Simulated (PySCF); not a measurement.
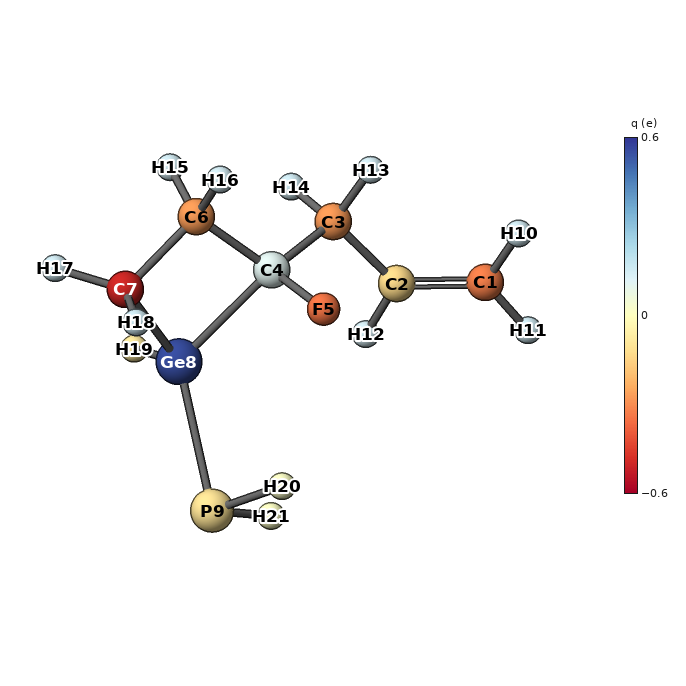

Atoms are coloured by their IAO charges. The geometry was computed by an optimisation with PBE0-D3(BJ)/def2-SVP. No frequency run is at hand to confirm it as a minimum. Properties computed with PBE0/pcSseg-1 in chloroform (IEF-PCM) (PySCF 2.14.0).

Q: Which atom carries the highest charge (most positive or least negative)?

A: Ge8 (0.55 e).

Q: And the lowest?

A: C7 (−0.50 e).

Give the IAO charges atom by atom.

```tsv
atom	value (e)
C1	−0.32
C2	−0.13
C3	−0.27
C4	0.10
F5	−0.34
C6	−0.27
C7	−0.50
Ge8	0.55
P9	−0.10
H10	0.15
H11	0.15
H12	0.14
H13	0.14
H14	0.15
H15	0.15
H16	0.15
H17	0.15
H18	0.15
H19	−0.08
H20	0.02
H21	0.01
```

Run time: the PBE0/pcSseg-1 NMR shielding run behind this (21 atoms in its input) took 2.4 min of wall time on one thread (processor not recorded).
